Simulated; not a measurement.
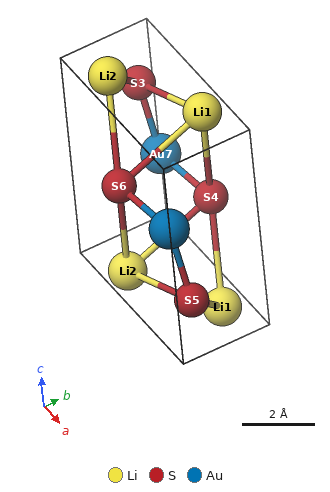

The structure (ball-and-stick view of the cell of the calculation, seen slightly off an axis; atoms are numbered from 1 in the order of the input). An atom can appear more than once, as a periodic image.

## Run report: LiAuS$_{2}$, single-point calculation

System: LiAuS$_{2}$ (8 atoms in the cell).
Method: DFT PBE, scalar-relativistic, plane waves, PAW, spin-polarised.

The structure was made by swapping elements on the sites of another compound; it need not be a known phase. It belongs to a series of runs on one base structure; here: AlTlSe2 type (I4/mcm, No. 140). Figures and captions count atoms from 1; the log counts them from 0 in places.

## What the program printed
```
Engine: dft, aarch64-unknown-linux-gnu
Pseudopotentials: kind: paw
Pseudopotential: Li, paw, valence charge 3, recommended cutoff 420 eV (normal), Li.paw
Pseudopotential: S, paw, valence charge 6, recommended cutoff 420 eV (normal), S.paw
Pseudopotential: Au, paw, valence charge 19, recommended cutoff 420 eV (normal), Au.paw
Functional definition: PBE
  parameter kappa = 0.804
  parameter beta = 0.06672455060314922
  exchange = pbe_x(kappa = kappa, mu = beta*pi^2/3)
  correlation = pbe_c(beta = beta)
Crystal: 8 atoms, lattice volume = 157.492 Å³
Basis set: ecut = 420 eV, 3065 PW (Γ), exchange–correlation on 80×80×80 points (8 copies of the dense FFT grid, shifted against one another)
Bands: 43, of which v1, the nominal top of the filled ones, is band 34 counted from 1 (33 counted from 0)
Symmetry: 16 space group operations
Space group: I4/mcm (ITA 140), of the structure as read, at distance tolerance 5.4e-5 Å
Magnetic group: BNS 140.541 (UNI 1201), of the structure as read, at distance tolerance 5.4e-5 Å
k-points: 13 of 64
Non-local potential: Li, projectors of the file, l = 0: 3, l = 1: 2, l = 2: 1
Non-local potential: S, projectors of the file, l = 0: 2, l = 1: 2, l = 2: 2
Non-local potential: Au, projectors of the file, l = 0: 3, l = 1: 2, l = 2: 2, l = 3: 1
PAW form: soft (Blöchl's): semilocal exchange-correlation on the pseudo side does not see the compensation charge
PAW one-centre angular grid: Li, 110 points (default); XC on 64 Gauss nodes
PAW one-centre angular grid: S, 110 points (default); XC on 64 Gauss nodes
PAW one-centre angular grid: Au, 590 points (default); XC on 64 Gauss nodes
Initial density: superposition of atomic densities (chi_scale 0.1, normalization cell, long waves kept (reshape's long-wave potential 0.02 eV rms))
Starting moments: Σ|m| = 2 μB on 2 of 8 sites
Initial wavefunctions: pseudopotential atomic-orbital guess
Functional: x = pbe(κ = 0.804, μ = 0.2195149727645171), c = pbe(β = 0.06672455060314922)
SCF iter   1: F=—  HF=-30316.883026 eV  |F-HF|=—  |Δ(HF+E_count)|=         —  Δρ=5.00e-2 (↑5.00e-2 ↓2.02e-2)  dr2=1.16e1  dr2_m=6.93e-1  M=0.818 μB ∫|m|=0.818 μB  β_m=0.30  ethr=3.10e-3  ⟨swp⟩=6.4  Hψ=4471  notcnv=0  defer=6
preconditioner: auto → Kerker (q_TF=auto, 2.372 Å⁻¹)  [metal: Δε(μ)=0.005 eV  Ē_g=8.955 eV  σ=0.100 eV  W_gap=0.03  n_scr=34 (ndim 8)  ℏωp=20.5 eV  f_vac=0.000  D(μ)=8.41/eV (n_scr^D=70)]
spin=Collinear: Kerker preconditioning applied to the charge; magnetization (m = ρ↑ − ρ↓) channel mixes plain (no charge-response kernel on spin).
SCF iter   2: F=—  HF=-30315.391049 eV  |F-HF|=—  |Δ(HF+E_count)|=    1.49e0  Δρ=2.87e-2 (↑2.87e-2 ↓1.50e-2)  dr2=3.30e0  dr2_m=3.67e-1  M=0.958 μB ∫|m|=0.958 μB  β_m=0.30  ethr=3.10e-3  ⟨swp⟩=2.0  Hψ=1913  notcnv=0  defer=62
SCF iter   3: F=—  HF=-30314.825386 eV  |F-HF|=—  |Δ(HF+E_count)|=   5.66e-1  Δρ=1.58e-2 (↑1.22e-2 ↓1.58e-2)  dr2=3.90e-1  dr2_m=2.17e-1  M=0.982 μB ∫|m|=0.982 μB  β_m=0.30  ethr=3.10e-3  ⟨swp⟩=2.3  Hψ=1700  notcnv=0  defer=62
SCF iter   4: F=—  HF=-30314.746572 eV  |F-HF|=—  |Δ(HF+E_count)|=   7.88e-2  Δρ=1.05e-2 (↑8.54e-3 ↓1.05e-2)  dr2=4.22e-2  dr2_m=1.23e-1  M=0.952 μB ∫|m|=0.953 μB  β_m=0.30  ethr=5.74e-4  ⟨swp⟩=2.9  Hψ=2408  notcnv=0  defer=66
SCF iter   5: F=—  HF=-30314.757098 eV  |F-HF|=—  |Δ(HF+E_count)|=   1.05e-2  Δρ=6.93e-3 (↑6.93e-3 ↓6.83e-3)  dr2=1.73e-2  dr2_m=6.48e-2  M=0.956 μB ∫|m|=0.957 μB  β_m=0.30  ethr=6.21e-5  ⟨swp⟩=1.7  Hψ=1261  notcnv=0  defer=66
SCF iter   6: F=—  HF=-30314.760794 eV  |F-HF|=—  |Δ(HF+E_count)|=   3.70e-3  Δρ=5.39e-3 (↑5.39e-3 ↓4.41e-3)  dr2=4.80e-3  dr2_m=3.41e-2  M=0.958 μB ∫|m|=0.959 μB  β_m=0.30  ethr=2.54e-5  ⟨swp⟩=2.4  Hψ=1729  notcnv=0  defer=66
SCF iter   7: F=—  HF=-30314.765386 eV  |F-HF|=—  |Δ(HF+E_count)|=   4.59e-3  Δρ=3.63e-3 (↑3.62e-3 ↓3.63e-3)  dr2=7.67e-4  dr2_m=1.87e-2  M=0.956 μB ∫|m|=0.958 μB  β_m=0.30  ethr=7.06e-6  ⟨swp⟩=1.5  Hψ=1291  notcnv=0  defer=66
Mixer restart at iter 7: flushing history
spin-set hold released at iteration 7 (site moments contracting): the magnetisation degrees of freedom join the quasi-Newton model from the next iteration; the mixer history was flushed
SCF iter   8: F=—  HF=-30314.768286 eV  |F-HF|=—  |Δ(HF+E_count)|=   2.90e-3  Δρ=2.68e-3 (↑2.68e-3 ↓2.63e-3)  dr2=5.43e-4  dr2_m=1.00e-2  M=0.960 μB ∫|m|=0.962 μB  β_m=0.65  ethr=1.13e-6  ⟨swp⟩=2.7  Hψ=1732  notcnv=0  defer=66
SCF iter   9: F=—  HF=-30314.772192 eV  |F-HF|=—  |Δ(HF+E_count)|=   3.91e-3  Δρ=2.34e-4 (↑2.13e-4 ↓2.34e-4)  dr2=1.39e-4  dr2_m=6.20e-5  M=0.990 μB ∫|m|=0.992 μB  β_m=0.82  ethr=7.99e-7  ⟨swp⟩=3.2  Hψ=2289  notcnv=0  defer=66
SCF iter  10: F=—  HF=-30314.772305 eV  |F-HF|=—  |Δ(HF+E_count)|=   1.14e-4  Δρ=2.17e-4 (↑2.09e-4 ↓2.17e-4)  dr2=6.79e-5  dr2_m=6.08e-5  M=1.018 μB ∫|m|=1.021 μB  β_m=0.91  ethr=2.04e-7  ⟨swp⟩=2.2  Hψ=1641  notcnv=0  defer=66
SCF iter  11: F=—  HF=-30314.772597 eV  |F-HF|=—  |Δ(HF+E_count)|=   2.92e-4  Δρ=1.98e-4 (↑1.98e-4 ↓1.74e-4)  dr2=8.45e-6  dr2_m=4.88e-5  M=1.087 μB ∫|m|=1.090 μB  β_m=0.96  ethr=9.98e-8  ⟨swp⟩=2.1  Hψ=1777  notcnv=0  defer=66
SCF iter  12: F=—  HF=-30314.772792 eV  |F-HF|=—  |Δ(HF+E_count)|=   1.94e-4  Δρ=1.51e-4 (↑1.46e-4 ↓1.51e-4)  dr2=8.74e-6  dr2_m=3.06e-5  M=1.158 μB ∫|m|=1.160 μB  β_m=0.98  ethr=1.24e-8  ⟨swp⟩=3.0  Hψ=2459  notcnv=0  defer=66
SCF iter  13: F=—  HF=-30314.772970 eV  |F-HF|=—  |Δ(HF+E_count)|=   1.78e-4  Δρ=6.37e-5 (↑6.37e-5 ↓5.10e-5)  dr2=1.46e-5  dr2_m=3.55e-6  M=1.256 μB ∫|m|=1.259 μB  β_m=0.99  ethr=1.24e-8  ⟨swp⟩=3.1  Hψ=2613  notcnv=0  defer=66
SCF iter  14: F=—  HF=-30314.772986 eV  |F-HF|=—  |Δ(HF+E_count)|=   1.63e-5  Δρ=1.68e-5 (↑1.39e-5 ↓1.68e-5)  dr2=6.13e-7  dr2_m=2.82e-7  M=1.286 μB ∫|m|=1.289 μB  β_m=0.99  ethr=1.24e-8  ⟨swp⟩=2.8  Hψ=2114  notcnv=0  defer=66
iter 15 did not close the SCF: its close was put off for a magnetic moment that had not settled (scf_convergence_deferred on its scf_iter line)
SCF iter  15: F=-30314.772988 eV  HF=-30314.772988 eV  |F-HF|=4.25e-9  |Δ(HF+E_count)|=   1.47e-6  Δρ=2.73e-6 (↑2.59e-6 ↓2.73e-6)  dr2=3.74e-8  dr2_m=3.85e-9  M=1.296 μB ∫|m|=1.300 μB  β_m=1.00  ethr=1.47e-10  ⟨swp⟩=10.8  Hψ=6178  notcnv=0
SCF iter  16: F=-30314.772988 eV  HF=-30314.772988 eV  |F-HF|=1.96e-10  |Δ(HF+E_count)|=   9.68e-9  Δρ=6.76e-7 (↑6.76e-7 ↓5.60e-7)  dr2=2.70e-9  dr2_m=1.76e-10  M=1.297 μB ∫|m|=1.300 μB  ethr=5.50e-11  ⟨swp⟩=2.0  Hψ=3155  notcnv=0
SCF 1 converged in 16 iterations: F = -30314.772988 eV  dr2 = 2.70e-9
  greatest PAW one-centre occupation: 1.000 electrons in one spin orbital (limit 2), on the Au atom at site 7 (counted from 0), in its partial waves of l = 0
```

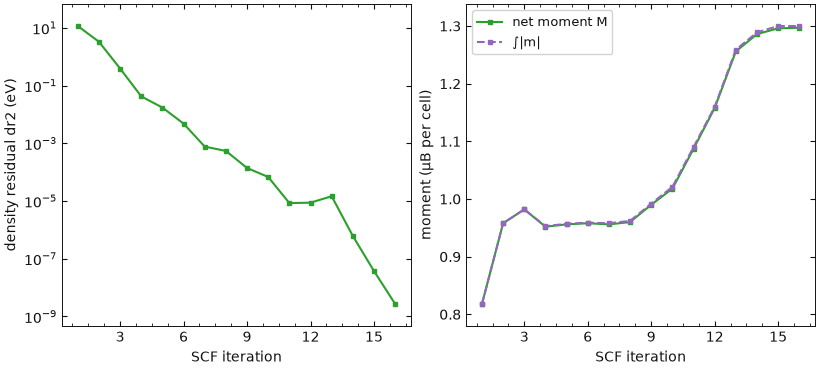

Convergence of the self-consistent field: density residual dr2 and magnetic moment against the SCF iteration. The residual falls almost steadily, with no more than small rises. The net moment goes from 0.8 to 1.3 μB per cell.

```
SCF converged after 16 iterations
Magnetization: 1.2966 μB (34.6483 up, 33.3517 down)
Absolute magnetization: 1.2989 μB (∫|ρ↑−ρ↓|, with the PAW one-centre terms)
Spin contamination: 0.0028 ħ² per cell (⟨S²⟩ above its minimum at these occupations)
Per-site moments (μB) at R_I (Å): [(0.009137929559413354, 1.1869550453062498), (0.009137929559413324, 1.1869550453062498), (0.1260714690299977, 0.9326405194690032), (0.12607146902999766, 0.9326405194690028), (0.12607146902999766, 0.9326405194690032), (0.12607146902999775, 0.9326405194690034), (0.1629105116335543, 0.9326405194690028), (0.16291051163355438, 0.9326405194690032)]
Free energy (F): -30314.772988 eV
Harris-Foulkes:  -30314.772988 eV  (|F-HF|=1.96e-10)
Internal energy: -30314.723855 eV  (E = F + TS)
E sigma→0 (E₀):  -30314.748421 eV
Entropy (-TS):   -0.049133 eV (-6.142 meV/atom)
Fermi energy:    7.813899 eV
--- Per-component energies (eV) ---
  E_band       = -1063.049623
  E_kinetic    = 1686.634901
  E_local      = -8221.521502  (includes V_loc(G=0)·N_el)
  E_nonlocal   = 193.581832
  E_hartree    = 3487.355021
  E_xc         = -868.240546
  E_vxc        = -931.105608  (∫ρ·V_xc dr)
  E_paw        = -21854.881077  (= ΣΔE_a)
  E_vpaw       = -765.348255  (= ΣTr[D̂ρ^β])
  E_aug_tail   = 0.002858  (compensation charges beyond the density's cutoff)
  E_ewald      = -4737.655342
  E_smearing   = -0.049133  (= −TS)
  E_closure    = -0.000000  (closes the sum)
  Σ components = -30314.772988   (vs F -30314.772988, Δ=0.00e0)
--- Forces (eV/Å), atoms counted from 1 ---
  atom   1  Li    -0.00000000    -0.00000000     0.00000000
  atom   2  Li    -0.00000000     0.00000000     0.00000000
  atom   3  S      2.44876115     2.44876115     0.00000000
  atom   4  S     -2.44876115     2.44876115     0.00000000
  atom   5  S     -2.44876115    -2.44876115     0.00000000
  atom   6  S      2.44876115    -2.44876115     0.00000000
  atom   7  Au    -0.00000000     0.00000000     0.00000000
  atom   8  Au     0.00000000     0.00000000     0.00000000
  max |Σ_I F_I| component: 4.44e-16 eV/Å
--- Stress (GPa, compression-positive) ---
        8.916321       0.000000       0.000000
        0.000000       8.916321       0.000000
        0.000000      -0.000000      22.023395
  P = ⅓ Tr σ = 13.2853 GPa (132.853 kbar)
--- Band table (eV; the first three rows and the last of 26) ---
  k-point 0 ↑: bands = ["-98.9657", "-98.9613", "-50.6086", "-50.4788", "-50.3998", "-50.3998", "-50.3873", "-50.3873", "-39.4262", "-39.4154", "-6.8708", "-5.5399", "-5.4460", "-5.4460", "-0.2732", "1.3152", "1.6257", "1.6257", "1.6795", "1.6795", "1.6867", "1.7181", "2.6881", "2.8252", "3.2757", "3.8980", "3.8980", "4.2692", "4.9236", "4.9236", "4.9755", "5.3036", "7.4615", "7.6390", "7.6390", "8.7916", "9.5951", "12.0977", "12.3844", "12.7270", "13.5547", "13.5547", "13.7627"]
  k-point 1 ↑: bands = ["-98.9657", "-98.9613", "-50.6086", "-50.4788", "-50.3998", "-50.3998", "-50.3872", "-50.3872", "-39.4262", "-39.4154", "-6.7565", "-5.6665", "-5.4483", "-5.4171", "-0.2279", "0.9906", "1.1005", "1.4973", "1.5675", "1.6797", "1.6918", "1.8602", "2.7017", "2.7717", "3.5374", "4.0176", "4.0216", "4.6548", "4.9143", "5.1051", "5.3028", "5.8451", "6.8098", "7.4355", "7.9295", "8.6135", "10.6081", "11.8204", "12.1140", "12.6323", "13.2921", "13.7112", "14.2648"]
  k-point 2 ↑: bands = ["-98.9657", "-98.9613", "-50.6086", "-50.4788", "-50.3999", "-50.3998", "-50.3872", "-50.3872", "-39.4262", "-39.4154", "-6.6099", "-5.8094", "-5.4506", "-5.4057", "-0.1111", "0.4878", "0.9020", "1.4761", "1.5022", "1.6799", "1.6803", "1.8898", "2.6163", "2.7155", "3.6885", "4.1584", "4.3101", "4.7647", "4.9047", "5.1340", "5.6615", "6.4744", "6.8362", "7.6102", "7.8063", "8.1200", "11.4386", "11.7718", "11.8118", "12.6698", "13.3531", "13.3815", "13.4750"]
  k-point 12 ↓: bands = ["-98.8568", "-98.8523", "-50.4576", "-50.3272", "-50.2845", "-50.2845", "-50.2719", "-50.2719", "-39.4198", "-39.4091", "-6.0841", "-5.6123", "-5.6123", "-5.1837", "0.2496", "0.7332", "0.7332", "0.9329", "1.0395", "1.3274", "2.0422", "2.0422", "2.5523", "2.8260", "3.6093", "5.1315", "5.2236", "5.4935", "5.6427", "5.6427", "6.3172", "6.8828", "6.8828", "7.6058", "8.1009", "8.1009", "11.1315", "11.9293", "12.9438", "12.9438", "13.1630", "13.2799", "13.2799"]
--- Löwdin populations: 8 sites ---
  site symbol       q [e]    m [muB]
     0     Li      2.3665     0.0103
     1     Li      2.3665     0.0103
     2      S      6.5650     0.2293
     3      S      6.5650     0.2293
     4      S      6.5650     0.2293
     5      S      6.5650     0.2293
     6     Au     18.1280     0.1555
     7     Au     18.1280     0.1555
  spilling = 0.011044 (of n_electrons = 68.000000)
```

## File populations.tsv
```
# site	symbol	l	j	q_up	q_dn
# orbitals = lowdin
# n_electrons = 68.000000
# spilling = 0.011044
0	Li	0_1S	-	0.993182	0.993009
0	Li	0_2S	-	0.195180	0.185095
1	Li	0_1S	-	0.993182	0.993009
1	Li	0_2S	-	0.195180	0.185095
2	S	0_3S	-	0.933821	0.926975
2	S	1_3P	-	2.463334	2.240881
3	S	0_3S	-	0.933821	0.926975
3	S	1_3P	-	2.463334	2.240881
4	S	0_3S	-	0.933821	0.926975
4	S	1_3P	-	2.463334	2.240881
5	S	0_3S	-	0.933821	0.926975
5	S	1_3P	-	2.463334	2.240881
6	Au	0_5S	-	0.992891	0.992808
6	Au	0_6S	-	0.382418	0.386846
6	Au	1_5P	-	2.997248	2.995914
6	Au	2_5D	-	4.769207	4.610682
7	Au	0_5S	-	0.992891	0.992808
7	Au	0_6S	-	0.382418	0.386846
7	Au	1_5P	-	2.997248	2.995914
7	Au	2_5D	-	4.769207	4.610682
```

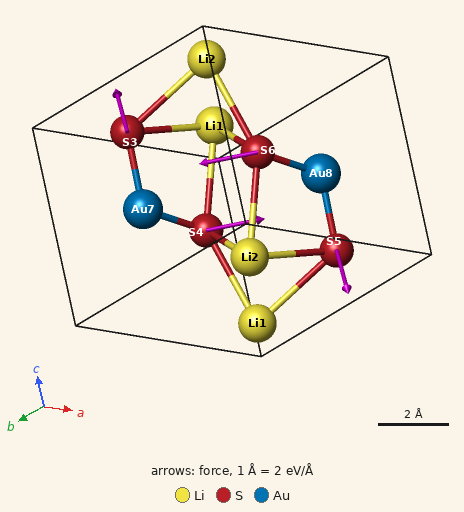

Forces on the atoms as pink arrows (ball-and-stick view of the cell of the calculation, seen at an oblique angle; atoms are numbered from 1 in the order of the input). The largest act on all 4 S atoms (3.46 eV/Å). The geometry is not a stationary point of this energy.

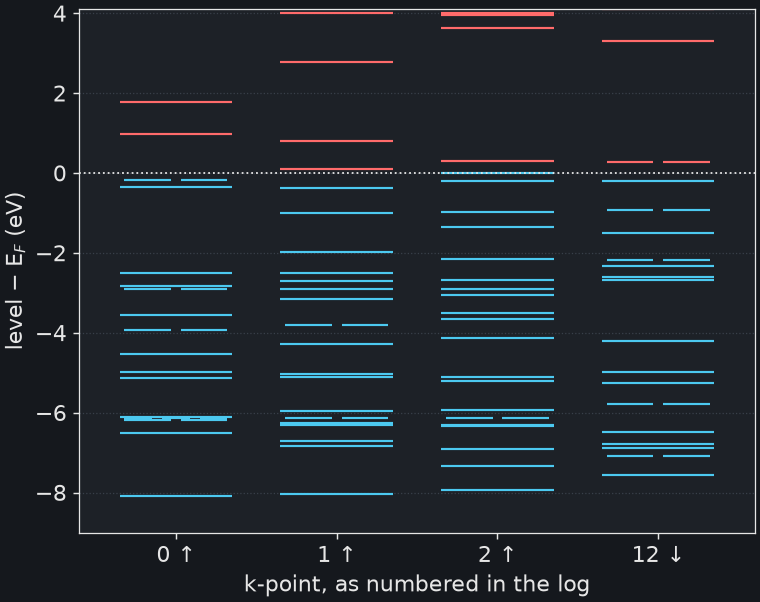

Kohn–Sham levels near the Fermi level (dotted) at the few k-points that the log prints; levels within 0.02 eV of each other stand side by side. The system is metallic on the full mesh.

This output came from the following input.

## Input file
```yaml
crystal:
  lattice:
    - [-3.699080215, 3.699080215, 2.8774667765]
    - [3.699080215, -3.699080215, 2.8774667765]
    - [3.699080215, 3.699080215, -2.8774667765]
  atoms:
    - { symbol: Li, position: [0.75, 0.75, 0.0] }
    - { symbol: Li, position: [0.25, 0.25, 0.0] }
    - { symbol: S, position: [0.1667, 0.6667, 0.8334] }
    - { symbol: S, position: [0.6667, 0.8333, 0.5] }
    - { symbol: S, position: [0.8333, 0.3333, 0.1666] }
    - { symbol: S, position: [0.3333, 0.1667, 0.5] }
    - { symbol: Au, position: [0.25, 0.75, 0.5], spin: 1.0 }
    - { symbol: Au, position: [0.75, 0.25, 0.5], spin: 1.0 }
basis:
  ecutwfc: 420
kpoints:
  mp_grid: { grid: [4, 4, 4] }
hamiltonian:
  xc: pbe
scf:
  occupations: { method: gaussian, width: 0.1 }
  lower_state_search: "off"
output:
  forces: true
  stress: true
  eigenvalues: true
  populations: true
magnetization:
  spin_polarized: true
```

Run as:
```bash
dft run input.yaml --threads 1 --pin off --max-ram 2560MiB --backend cpu --events-out ev --progress --plain --runs-dir out
```

## Key numbers

| quantity | value |
| --- | --- |
| outcome | converged |
| space group (tolerance 0.01 Å) | I4/mcm (140) |
| electrons treated | 68 |
| free energy | −30314.7730 eV |
| Fermi energy | 7.814 eV |
| gap on the k-point mesh | none (metallic) |
| net moment of the cell | 1.30 μB |
| integrated absolute moment | 1.30 μB |
| pressure | 13.29 GPa |
| largest force (length of the vector) | 3.463 eV/Å |
| hardware | 1 thread of Arm Neoverse V1, 24 GiB of memory available, shared host |
| wall time | 23 s |
| peak memory | 0.47 GiB |

## Remarks

Spin–orbit coupling is left out, which matters for Au.
